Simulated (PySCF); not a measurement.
# Geometry relaxation of CH8OSi2

CH8OSi2, SMILES C[SiH](O)[SiH3], computed with PBE0-D3(BJ)/def2-SVPD geometry optimisation, gas phase (PySCF 2.14.0).

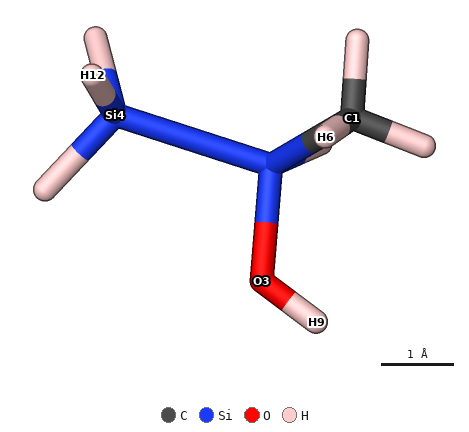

Fig. 1: The structure as given in the input (stick view, seen at a tilt; atoms are numbered from 1 in the order of the input).

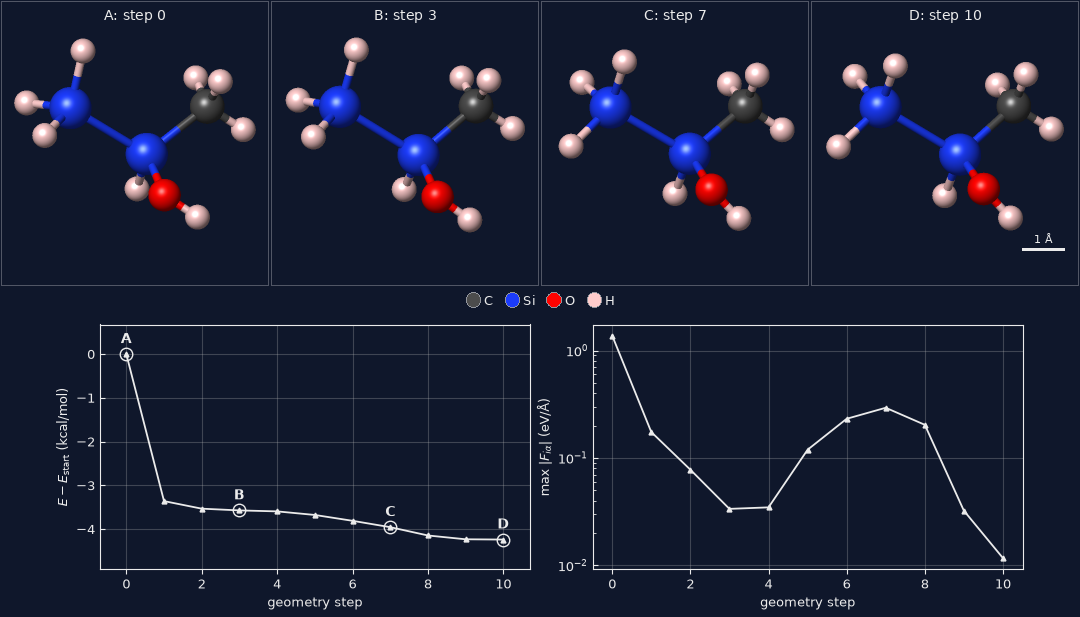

Fig. 2: Frames of the relaxation (ball-and-stick view, seen at a tilt) above the curves, on which the letters mark them (steps are counted from 0).

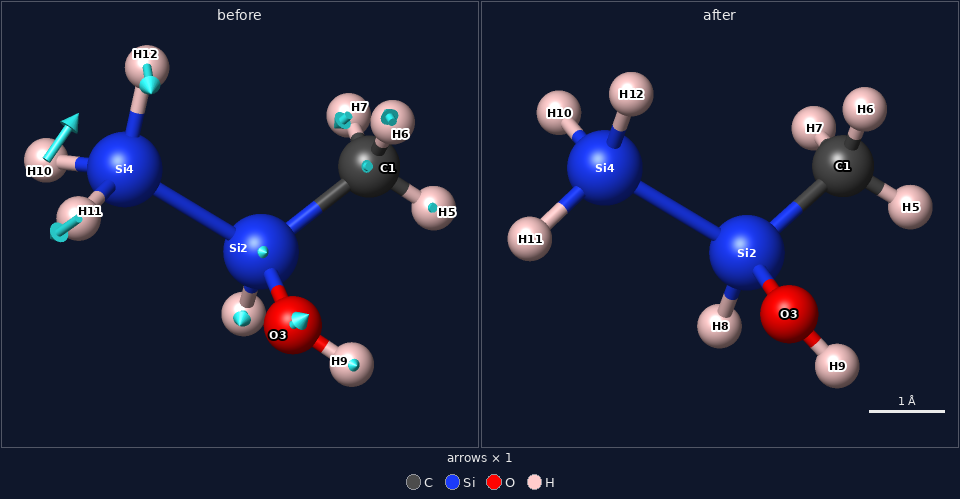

Fig. 3: Before (left) and after (right) the relaxation, at one scale (ball-and-stick view, seen at a tilt). The teal arrows give the displacements, at true length. The largest move after the best rigid fit is that of H10, 0.78 Å. By element the largest moves are H 0.78 Å, O 0.36 Å, C 0.15 Å, Si 0.14 Å. Distances before and after: Si2–O3 1.636 → 1.687 Å, Si2–Si4 2.302 → 2.345 Å, C1–Si2 1.907 → 1.875 Å, Si4–H11 1.465 → 1.494 Å. Among the angles that change: Si4–Si2–H8 116.3° → 110.1°, Si2–O3–H9 122.3° → 118.0°, Si2–Si4–H11 114.2° → 110.7°. After 10 geometry steps the energy has fallen by 4.24 kcal/mol. Largest force component: 1.4 eV/Å at the start, 0.012 eV/Å at the end. (Atoms are counted from 1 in the order of the input.)

The input and output of the run follow.

The input:
```
{"job": {"xc": "PBE0", "basis": "def2-SVPD", "d3": "d3bj", "grid": 2, "kind": "geom"}, "charge": 0, "multiplicity": 1}
C      1.637267     0.568871     0.236385
Si     0.170741    -0.424645    -0.468934
O      0.115610    -1.908883     0.216401
Si    -1.892936     0.455149     0.046204
H      2.592736     0.096110     0.019220
H      1.562767     0.669999     1.316399
H      1.671050     1.570154    -0.181316
H      0.465273    -0.602002    -1.904704
H      0.873967    -2.486973     0.243654
H     -2.461038     1.174053    -1.100929
H     -2.890831    -0.544264     0.435164
H     -1.844606     1.432430     1.142456
```

The first line tells a small driver script what to run in PySCF; the rest is the geometry in Å.

Command:
```bash
OMP_NUM_THREADS=1 python <driver script> task.json out
```

What the program printed:
```
step   0  E = -696.53517714  max force = 0.026768
step   1  E = -696.54052867  max force = 0.003390
step   2  E = -696.54080408  max force = 0.001514
step   3  E = -696.54086768  max force = 0.000654
step   4  E = -696.54090305  max force = 0.000675
step   5  E = -696.54103331  max force = 0.002320
step   6  E = -696.54124621  max force = 0.004504
step   7  E = -696.54147784  max force = 0.005704
step   8  E = -696.54178066  max force = 0.003960
step   9  E = -696.54191920  max force = 0.000628
step  10  E = -696.54192912  max force = 0.000227
optimisation converged
```

Trajectory as extended XYZ (Å, eV, eV/Å), 11 frames, from step=0 to step=10:
```
12
Properties=species:S:1:pos:R:3:forces:R:3 step=0 energy=-18953.68758
C     1.6373    0.5689    0.2364   -0.7163  -0.2960  -0.1482
Si    0.1707   -0.4247   -0.4689    1.2622   1.0209  -0.0465
O     0.1156   -1.9089    0.2164   -0.3447  -1.3765   0.7992
Si   -1.8929    0.4551    0.0462   -0.3023   0.3142  -0.1033
H     2.5927    0.0961    0.0192    0.3204  -0.2894  -0.1902
H     1.5628    0.6700    1.3164   -0.0966   0.0326   0.4572
H     1.6710    1.5701   -0.1813   -0.0045   0.5042  -0.2451
H     0.4653   -0.6020   -1.9047   -0.1485   0.1252  -0.5205
H     0.8740   -2.4870    0.2437    0.2045  -0.0957  -0.0491
H    -2.4610    1.1741   -1.1009   -0.1480   0.2871  -0.4898
H    -2.8908   -0.5443    0.4352   -0.2270  -0.5486   0.1155
H    -1.8446    1.4324    1.1425    0.2007   0.3219   0.4209
12
Properties=species:S:1:pos:R:3:forces:R:3 step=1 energy=-18953.83320
C     1.5709    0.5832    0.2705    0.1743  -0.0873   0.0106
Si    0.2083   -0.5025   -0.4291   -0.0772   0.1034  -0.0744
O     0.1666   -2.0287    0.2948   -0.0341   0.1683  -0.0175
Si   -1.8957    0.4689   -0.0234    0.0248  -0.0772   0.0663
H     2.5624    0.1489    0.0609   -0.0172   0.0329   0.0241
H     1.4755    0.7044    1.3599   -0.0334  -0.0224  -0.0171
H     1.5521    1.5872   -0.1822   -0.0577  -0.0380  -0.0346
H     0.4216   -0.6378   -1.9105    0.0500  -0.0506   0.0522
H     0.9574   -2.5701    0.2566    0.0339  -0.0139  -0.0199
H    -2.4063    1.2224   -1.2114    0.0435  -0.0254  -0.0056
H    -2.8732   -0.6025    0.3319   -0.0668   0.0441   0.0102
H    -1.7818    1.4377    1.1135   -0.0402  -0.0340   0.0058
12
Properties=species:S:1:pos:R:3:forces:R:3 step=2 energy=-18953.84070
C     1.5820    0.5779    0.2673    0.0778  -0.0310   0.0001
Si    0.2083   -0.4921   -0.4313   -0.0333   0.0608  -0.0305
O     0.1651   -2.0124    0.2967   -0.0066   0.0157   0.0269
Si   -1.9020    0.4634   -0.0167    0.0120  -0.0494   0.0339
H     2.5729    0.1426    0.0623   -0.0148   0.0077   0.0020
H     1.4798    0.7006    1.3555   -0.0191   0.0022  -0.0042
H     1.5598    1.5782   -0.1921   -0.0154   0.0037  -0.0095
H     0.4320   -0.6415   -1.9074    0.0147  -0.0188   0.0026
H     0.9561   -2.5543    0.2551   -0.0015  -0.0027  -0.0118
H    -2.3955    1.2176   -1.2098    0.0173   0.0050  -0.0160
H    -2.8966   -0.5968    0.3281   -0.0142   0.0217  -0.0065
H    -1.8041    1.4280    1.1237   -0.0169  -0.0150   0.0131
12
Properties=species:S:1:pos:R:3:forces:R:3 step=3 energy=-18953.84243
C     1.5895    0.5769    0.2636   -0.0005   0.0071  -0.0097
Si    0.2082   -0.4869   -0.4304    0.0042   0.0208  -0.0075
O     0.1613   -2.0038    0.3032    0.0043  -0.0214   0.0336
Si   -1.9044    0.4597   -0.0122    0.0013  -0.0036   0.0008
H     2.5787    0.1387    0.0608   -0.0023  -0.0052  -0.0034
H     1.4831    0.7047    1.3506   -0.0028   0.0071   0.0006
H     1.5664    1.5748   -0.2016    0.0041   0.0040   0.0030
H     0.4366   -0.6455   -1.9048   -0.0067  -0.0065  -0.0040
H     0.9496   -2.5495    0.2573   -0.0064  -0.0045  -0.0080
H    -2.3809    1.2224   -1.2076    0.0069   0.0125   0.0001
H    -2.9103   -0.5946    0.3153    0.0015  -0.0024  -0.0138
H    -1.8199    1.4144    1.1373   -0.0034  -0.0080   0.0084
12
Properties=species:S:1:pos:R:3:forces:R:3 step=4 energy=-18953.84339
C     1.5937    0.5777    0.2597   -0.0347   0.0220  -0.0118
Si    0.2081   -0.4853   -0.4278    0.0173  -0.0103   0.0079
O     0.1582   -1.9994    0.3126    0.0124  -0.0168   0.0263
Si   -1.9049    0.4584   -0.0101   -0.0047   0.0172  -0.0133
H     2.5812    0.1358    0.0586    0.0042  -0.0082  -0.0019
H     1.4861    0.7125    1.3457    0.0067   0.0046   0.0020
H     1.5715    1.5730   -0.2115    0.0107   0.0014   0.0044
H     0.4368   -0.6511   -1.9013   -0.0146  -0.0045  -0.0047
H     0.9427   -2.5501    0.2614   -0.0077  -0.0038  -0.0063
H    -2.3657    1.2353   -1.2029    0.0016   0.0152   0.0088
H    -2.9186   -0.5947    0.2956    0.0062  -0.0115  -0.0173
H    -1.8311    1.3992    1.1515    0.0026  -0.0053   0.0060
12
Properties=species:S:1:pos:R:3:forces:R:3 step=5 energy=-18953.84694
C     1.6070    0.5819    0.2422   -0.1193   0.0616  -0.0165
Si    0.2073   -0.4830   -0.4140    0.0393  -0.1076   0.0550
O     0.1482   -1.9839    0.3577    0.0377   0.0168  -0.0069
Si   -1.9056    0.4566   -0.0046   -0.0159   0.0732  -0.0486
H     2.5880    0.1242    0.0494    0.0219  -0.0129   0.0056
H     1.4988    0.7498    1.3235    0.0320  -0.0069   0.0055
H     1.5900    1.5642   -0.2568    0.0256  -0.0078   0.0049
H     0.4320   -0.6809   -1.8845   -0.0322  -0.0031  -0.0051
H     0.9150   -2.5566    0.2831   -0.0083  -0.0015   0.0006
H    -2.2999    1.3052   -1.1735   -0.0149   0.0201   0.0319
H    -2.9476   -0.5931    0.1966    0.0148  -0.0315  -0.0275
H    -1.8753    1.3269    1.2124    0.0192  -0.0003   0.0009
12
Properties=species:S:1:pos:R:3:forces:R:3 step=6 energy=-18953.85273
C     1.6252    0.5899    0.2077   -0.2058   0.1065  -0.0246
Si    0.2055   -0.4851   -0.3866    0.0486  -0.2316   0.1162
O     0.1368   -1.9562    0.4467    0.0722   0.0622  -0.0606
Si   -1.9052    0.4568    0.0014   -0.0186   0.1454  -0.0878
H     2.5957    0.1046    0.0349    0.0405  -0.0162   0.0167
H     1.5205    0.8218    1.2773    0.0593  -0.0229   0.0122
H     1.6187    1.5430   -0.3459    0.0381  -0.0190   0.0053
H     0.4178   -0.7451   -1.8496   -0.0486  -0.0032  -0.0039
H     0.8655   -2.5705    0.3312   -0.0078   0.0051   0.0123
H    -2.1751    1.4497   -1.0884   -0.0413   0.0185   0.0546
H    -2.9873   -0.5704   -0.0109    0.0212  -0.0482  -0.0397
H    -1.9602    1.1728    1.3136    0.0421   0.0033  -0.0008
12
Properties=species:S:1:pos:R:3:forces:R:3 step=7 energy=-18953.85903
C     1.6366    0.5979    0.1685   -0.2213   0.1167  -0.0296
Si    0.2031   -0.4943   -0.3558    0.0405  -0.2933   0.1465
O     0.1350   -1.9268    0.5464    0.0794   0.0916  -0.1056
Si   -1.9023    0.4616    0.0021   -0.0125   0.1855  -0.0995
H     2.5979    0.0864    0.0232    0.0463  -0.0125   0.0242
H     1.5398    0.8997    1.2211    0.0661  -0.0315   0.0168
H     1.6412    1.5134   -0.4454    0.0363  -0.0239   0.0068
H     0.3971   -0.8239   -1.8077   -0.0470  -0.0047   0.0008
H     0.8159   -2.5858    0.3927   -0.0002   0.0106   0.0188
H    -2.0416    1.6123   -0.9496   -0.0602   0.0041   0.0565
H    -3.0051   -0.5087   -0.2600    0.0191  -0.0454  -0.0393
H    -2.0596    0.9796    1.3959    0.0535   0.0027   0.0035
12
Properties=species:S:1:pos:R:3:forces:R:3 step=8 energy=-18953.86727
C     1.6300    0.6017    0.1507   -0.1172   0.0660  -0.0210
Si    0.2007   -0.5092   -0.3408    0.0197  -0.2036   0.1000
O     0.1472   -1.9200    0.5930    0.0378   0.0883  -0.0917
Si   -1.8976    0.4727   -0.0049   -0.0095   0.1143  -0.0617
H     2.5912    0.0834    0.0219    0.0288   0.0013   0.0175
H     1.5414    0.9330    1.1951    0.0349  -0.0258   0.0113
H     1.6400    1.4979   -0.4902    0.0180  -0.0140   0.0040
H     0.3799   -0.8716   -1.7869   -0.0224  -0.0075   0.0066
H     0.8091   -2.5946    0.4262    0.0066   0.0095   0.0123
H    -1.9917    1.6974   -0.8642   -0.0335  -0.0091   0.0329
H    -2.9975   -0.4617   -0.3876    0.0055  -0.0187  -0.0175
H    -2.0948    0.8823    1.4192    0.0313  -0.0007   0.0073
12
Properties=species:S:1:pos:R:3:forces:R:3 step=9 energy=-18953.87104
C     1.6140    0.6028    0.1507    0.0139  -0.0012  -0.0081
Si    0.1987   -0.5248   -0.3415   -0.0060  -0.0184   0.0065
O     0.1628   -1.9304    0.5921   -0.0104   0.0323  -0.0222
Si   -1.8933    0.4833   -0.0136   -0.0004  -0.0153   0.0018
H     2.5823    0.0943    0.0260    0.0019   0.0093   0.0006
H     1.5286    0.9276    1.1976   -0.0066  -0.0084   0.0038
H     1.6225    1.4999   -0.4878   -0.0036   0.0022   0.0006
H     0.3714   -0.8893   -1.7874    0.0038  -0.0078   0.0040
H     0.8356   -2.5951    0.4307    0.0069   0.0030   0.0063
H    -2.0038    1.7147   -0.8575    0.0098  -0.0019  -0.0009
H    -2.9928   -0.4541   -0.3947   -0.0074   0.0096   0.0046
H    -2.0681    0.8823    1.4168   -0.0018  -0.0035   0.0032
12
Properties=species:S:1:pos:R:3:forces:R:3 step=10 energy=-18953.87131
C     1.6130    0.6037    0.1466    0.0106  -0.0014  -0.0066
Si    0.1985   -0.5272   -0.3410   -0.0019  -0.0037  -0.0019
O     0.1637   -1.9278    0.5986   -0.0081   0.0081  -0.0117
Si   -1.8924    0.4825   -0.0135   -0.0001  -0.0090   0.0027
H     2.5826    0.0969    0.0245   -0.0001   0.0057  -0.0013
H     1.5260    0.9310    1.1926   -0.0047  -0.0042   0.0026
H     1.6202    1.4988   -0.4948   -0.0042   0.0028   0.0033
H     0.3706   -0.8984   -1.7852    0.0032  -0.0058   0.0023
H     0.8350   -2.5943    0.4379    0.0060   0.0025   0.0077
H    -1.9898    1.7253   -0.8419    0.0051   0.0009  -0.0017
H    -2.9953   -0.4428   -0.4136   -0.0052   0.0067   0.0036
H    -2.0743    0.8636    1.4211   -0.0005  -0.0028   0.0009
```

Key numbers:

```csv
quantity,value
outcome,converged
total energy,−696.541929 hartree
dipole moment,1.79 D
point group,C1
hardware,"1 CPU thread, shared host"
wall time,2.8 min
peak memory,0.61 GiB
```

Hardware: one thread of Arm Neoverse N1. The machine was shared with other jobs.
